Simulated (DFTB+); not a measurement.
**DFTB2-D4 run of C2H4N2O (SMILES [H]/N=C(/O)N=C)**

What is the energy change on altering one bond length of C2H4N2O at DFTB2-D4? 

Program for the calculation: DFTB+ 25.1.

17 further runs of the same task are left out: 1 that didn't finish, 16 set aside as unsound or not needed.

### Step 1. The molecule

The species is C2H4N2O (9 atoms), meant as a singlet with charge 0. As SMILES, `[H]/N=C(/O)N=C`. The coordinates come from a GFN2-xTB relaxation. This is one conformer, not always the lowest.

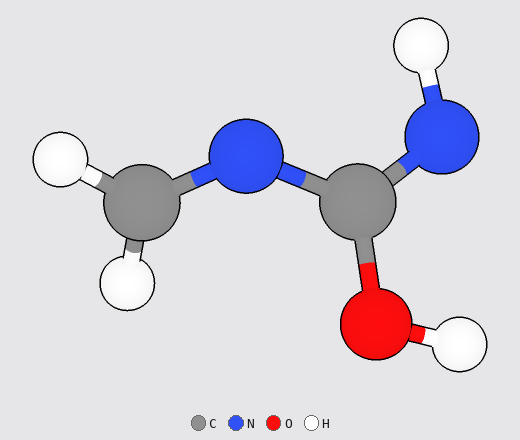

Viewed from a chosen angle; carbon grey, nitrogen blue, oxygen red, hydrogen white.

### Step 2. Energy and forces at DFTB2-D4

Input file mol.xyz:

```xyz
9

C      0.179230     1.255860    -1.034080
N      0.590500     0.137000    -0.645490
C      0.047740    -0.560820     0.422010
N     -0.273140    -1.781050     0.399610
O     -0.057890     0.139360     1.562680
H     -0.659440     1.795410    -0.588700
H      0.675240     1.714290    -1.879040
H     -0.141410    -2.237710    -0.494400
H     -0.360830    -0.462330     2.257410
```

Input file dftb_in.hsd:

```
Geometry = xyzFormat {
  <<< "mol.xyz"
}

Hamiltonian = DFTB {
  SCC = Yes
  SlaterKosterFiles = Type2FileNames {
    Prefix = "slakos/"
    Separator = ""
    Suffix = ".spl"
    LowerCaseTypeName = Yes
  }
  MaxAngularMomentum = {
    C = "p"
    N = "p"
    O = "p"
    H = "s"
  }
  Charge = 0
  SCCTolerance = 1e-08
  MaxSCCIterations = 300
  Filling = Fermi {
    Temperature [Kelvin] = 300
  }
  SpinPolarisation = Colinear {
    UnpairedElectrons = 0
  }
  SpinConstants = {
    ShellResolvedSpin = No
    C = -0.023
    N = -0.026
    O = -0.028
    H = -0.072
  }
  Dispersion = DftD4 {
    s6 = 1.0
    s8 = 1.2916225
    s9 = 0.0
    a1 = 0.5965326
    a2 = 4.8778602
  }
}

Analysis = {
  PrintForces = Yes
}

Options = {
  WriteResultsTag = Yes
}

ParserOptions = {
  ParserVersion = 14
}
```

Command:

```sh
$ dftb+ > dftb.out
```

Standard output:

```text
|  DFTB+ development version (commit: a23bfb2)

Reading input file 'dftb_in.hsd'
Parser version: 14

--------------------------------------------------------------------------------
Reading SK-files:
./slakos/cc.spl
./slakos/cn.spl
./slakos/co.spl
./slakos/ch.spl
./slakos/nn.spl
./slakos/no.spl
./slakos/nh.spl
./slakos/oo.spl
./slakos/oh.spl
./slakos/hh.spl
Done.

Processed input in HSD format written to 'dftb_pin.hsd'

[... 44 lines left out ...]
--------------------------------------------------------------------------------

***  Geometry step: 0

 iSCC Total electronic   Diff electronic      SCC error
    1   -0.13554087E+02    0.00000000E+00    0.64834041E+00
    2   -0.13551145E+02   -0.13554087E+02    0.28680911E+00
    3   -0.13571255E+02    0.29414427E-02    0.15247887E+00
[... 11 lines of this table left out ...]
   15   -0.13577986E+02    0.53290705E-14    0.56274776E-08

Total Energy:                      -12.9623825333 H         -352.7244 eV
Extrapolated to 0K:                -12.9623825333 H         -352.7244 eV
Total Mermin free energy:          -12.9623825333 H         -352.7244 eV
Force related energy:              -12.9623825333 H         -352.7244 eV

--------------------------------------------------------------------------------
--------------------------------------------------------------------------------
--------------------------------------------------------------------------------
Missing                                +       0.01 (100.0%)       0.01 (100.0%)
Total                                  =       0.01 (100.0%)       0.01 (100.0%)
--------------------------------------------------------------------------------
```

detailed.out:

```text
Fermi distribution function

Calculation with static geometry

********************************************************************************
 iSCC Total electronic   Diff electronic      SCC error
   15   -0.13577986E+02    0.53290705E-14    0.56274776E-08
********************************************************************************

 Total charge:     0.00000000

 Atomic gross charges (e)
 Atom           Charge
    1       0.02639727
    2      -0.22096802
    3       0.49557540
    4      -0.52168172
    5      -0.39143033
    6       0.05867928
    7       0.06043240
    8       0.17932885
    9       0.31366686

[... 116 lines left out ...]
Band energy:                        -6.3897648018 H         -173.8743 eV
[... 7 lines left out ...]
Band energy:                        -6.3897648018 H         -173.8743 eV
[... 5 lines left out ...]
Energy H0:                         -13.6053906065 H         -370.2215 eV
Energy SCC:                          0.0274044996 H            0.7457 eV
Energy SPIN:                         0.0000000000 H            0.0000 eV
Total Electronic energy:           -13.5779861070 H         -369.4758 eV
Repulsive energy:                    0.6181419475 H           16.8205 eV
Dispersion energy:                  -0.0025383738 H           -0.0691 eV
Total energy:                      -12.9623825333 H         -352.7244 eV
Extrapolated to 0:                 -12.9623825333 H         -352.7244 eV
Total Mermin free energy:          -12.9623825333 H         -352.7244 eV
Force related energy:              -12.9623825333 H         -352.7244 eV

Non-constrained calculation

SCC converged

Total Forces
    1     -0.002647321908      0.005464797728     -0.001505681492
    2      0.019115795890     -0.017864871637     -0.008229276731
    3      0.000849402756      0.009539609769      0.000550164637
[... 5 lines of this table left out ...]
    9     -0.003991616465     -0.006645824021      0.008584235432

Maximal derivative component:        0.284186E-01 au

Dipole moment:   -0.13864544    0.49546724   -0.04603542 au
Dipole moment:   -0.35240159    1.25935221   -0.11701039 Debye
```

It took 0.08 s on 1 thread of Intel Xeon 6975P-C (Granite Rapids), shared host.

### Step 3. The distorted shape

Changes to dftb_in.hsd since step 2:

```diff
@@ -1,5 +1,17 @@
-Geometry = xyzFormat {
-  <<< "mol.xyz"
+Geometry = {
+  TypeNames = {
+    "C" "N" "O" "H"
+  }
+  TypesAndCoordinates [Angstrom] = {
+    1 0.104824 1.187091 -0.907328
+    2 0.516094 0.068231 -0.518738
+    1 -0.026666 -0.629589 0.548762
+    2 -0.347546 -1.849819 0.526362
+    3 -0.132296 0.070591 1.689432
+    4 -0.733846 1.726641 -0.461948
+    4 0.675240 1.714290 -1.879040
+    4 -0.215816 -2.306479 -0.367648
+    4 -0.435236 -0.531099 2.384162
+  }
 }
-
 Hamiltonian = DFTB {
@@ -18,3 +30,2 @@
   }
-  Charge = 0
   SCCTolerance = 1e-08
@@ -42,3 +53,2 @@
 }
-
 Analysis = {
@@ -46,3 +56,2 @@
 }
-
 Options = {
@@ -50,3 +59,2 @@
 }
-
 ParserOptions = {
```

Command:

```sh
$ dftb+ > run.log
```

Standard output:

```text
|  DFTB+ development version (commit: a23bfb2)

Reading input file 'dftb_in.hsd'
Parser version: 14

--------------------------------------------------------------------------------
Reading SK-files:
./slakos/cc.spl
./slakos/cn.spl
./slakos/co.spl
./slakos/ch.spl
./slakos/nn.spl
./slakos/no.spl
./slakos/nh.spl
./slakos/oo.spl
./slakos/oh.spl
./slakos/hh.spl
Done.

Processed input in HSD format written to 'dftb_pin.hsd'

[... 44 lines left out ...]
--------------------------------------------------------------------------------

***  Geometry step: 0

 iSCC Total electronic   Diff electronic      SCC error
    1   -0.13530505E+02    0.00000000E+00    0.64792100E+00
    2   -0.13527562E+02   -0.13530505E+02    0.28727165E+00
    3   -0.13547296E+02    0.29431689E-02    0.15286511E+00
[... 11 lines of this table left out ...]
   15   -0.13553846E+02   -0.88817842E-14    0.79116487E-08

Total Energy:                      -12.9559445984 H         -352.5492 eV
Extrapolated to 0K:                -12.9559445984 H         -352.5492 eV
Total Mermin free energy:          -12.9559445984 H         -352.5492 eV
Force related energy:              -12.9559445984 H         -352.5492 eV

--------------------------------------------------------------------------------
--------------------------------------------------------------------------------
--------------------------------------------------------------------------------
Missing                                +       0.01 (100.0%)       0.01 (100.0%)
Total                                  =       0.01 (100.0%)       0.01 (100.0%)
--------------------------------------------------------------------------------
```

detailed.out:

```text
Fermi distribution function

Calculation with static geometry

********************************************************************************
 iSCC Total electronic   Diff electronic      SCC error
   15   -0.13553846E+02   -0.88817842E-14    0.79116487E-08
********************************************************************************

 Total charge:     0.00000000

 Atomic gross charges (e)
 Atom           Charge
    1       0.04335002
    2      -0.21643617
    3       0.49726993
    4      -0.52053050
    5      -0.39147745
    6       0.06830659
    7       0.02478851
    8       0.18025727
    9       0.31447179

[... 116 lines left out ...]
Band energy:                        -6.3995195207 H         -174.1398 eV
[... 7 lines left out ...]
Band energy:                        -6.3995195207 H         -174.1398 eV
[... 5 lines left out ...]
Energy H0:                         -13.5808315549 H         -369.5532 eV
Energy SCC:                          0.0269857820 H            0.7343 eV
Energy SPIN:                         0.0000000000 H            0.0000 eV
Total Electronic energy:           -13.5538457728 H         -368.8189 eV
Repulsive energy:                    0.6004315961 H           16.3386 eV
Dispersion energy:                  -0.0025304217 H           -0.0689 eV
Total energy:                      -12.9559445984 H         -352.5492 eV
Extrapolated to 0:                 -12.9559445984 H         -352.5492 eV
Total Mermin free energy:          -12.9559445984 H         -352.5492 eV
Force related energy:              -12.9559445984 H         -352.5492 eV

Non-constrained calculation

SCC converged

Total Forces
    1      0.029243013731      0.023559566352     -0.047203347369
    2      0.016888237613     -0.002088931560     -0.017193140652
    3      0.001077827327      0.007655176209      0.001462129736
[... 5 lines of this table left out ...]
    9     -0.003971722859     -0.006642320059      0.008598711593

Maximal derivative component:        0.472033E-01 au

Dipole moment:   -0.18307375    0.44697672    0.02987580 au
Dipole moment:   -0.46532709    1.13610159    0.07593671 Debye
```

Wall time 0.08 s (1 thread of Intel Xeon 6975P-C (Granite Rapids), shared host).

### Step 4. Results

Level: DFTB2-D4.

| quantity | value |
| --- | --- |
| first shape: total energy | -12.96238 Eh |
| first shape: dipole moment | 1.31 D |
| first shape: HOMO energy | -6.02 eV |
| first shape: LUMO energy | -1.87 eV |
| first shape: HOMO–LUMO gap | 4.15 eV |
| first shape: dispersion energy | -6.66 kJ/mol |
| first shape: largest force on an atom | 1.799 eV/Å |
| distorted shape: total energy | -12.95594 Eh |
| distorted shape: dipole moment | 1.23 D |
| distorted shape: HOMO energy | -6.08 eV |
| distorted shape: LUMO energy | -1.90 eV |
| distorted shape: HOMO–LUMO gap | 4.19 eV |
| distorted shape: dispersion energy | -6.64 kJ/mol |
| distorted shape: largest force on an atom | 3.102 eV/Å |
| energy change with the C1–H7 bond stretched from 1.082 to 1.244 Å | 0.175 eV |

What this shows: With the C1–H7 bond stretched from 1.082 to 1.244 Å the energy rises by 0.18 eV (4.0 kcal/mol). The first shape isn't relaxed at this level, so the change isn't measured from a minimum. The largest force (first shape) is 1.80 eV/Å: the shape isn't a stationary point for this species at this level. The dipole (first shape) comes from point charges on the atoms alone, without atomic dipoles, so it is partial. Mulliken charges (first shape) run from -0.52 on N4 to +0.50 on C3. The dipole (distorted shape) comes from point charges on the atoms alone, without atomic dipoles, so it is partial. Mulliken charges (distorted shape) run from -0.52 on N4 to +0.50 on C3.
